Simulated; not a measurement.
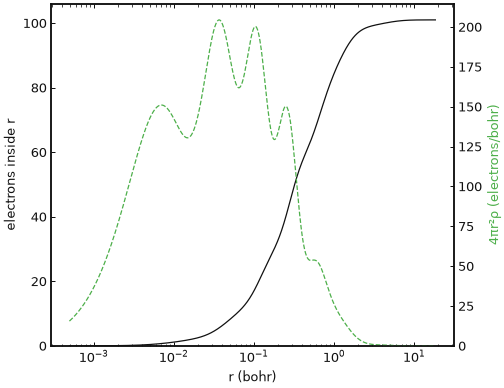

A free Md atom in the configuration [Rn] 5f13 7s1 7p1 (high spin). Theory: scalar-relativistic Kohn-Sham, PBE, spin-polarised, spherical densities, finite nucleus (computed with the in-house radial solver).

```
Z 101
configuration [Rn] 5f13 7s1 7p1
relativity scalar-relativistic
functional pbe,pbe
spin polarised
nucleus finite rms 5.8921 fm
c 137.035999084
```

The plot shows the number of electrons inside radius r (solid) and the radial density 4πr²ρ (dashed).

What does the plot show?

Answer. The count levels off at 101 electrons. Half of them lie within 0.328 bohr, 90 % within 1.33 bohr and 99 % within 4.30 bohr. The radial density has minima at 0.0148, 0.0648, 0.182 and 0.515 bohr, where the count stands at 1.8, 10.7, 30.3 and 63.6; these part the shells that the density resolves.

The run behind this needed 0.49 s of wall time on one thread (processor not recorded).
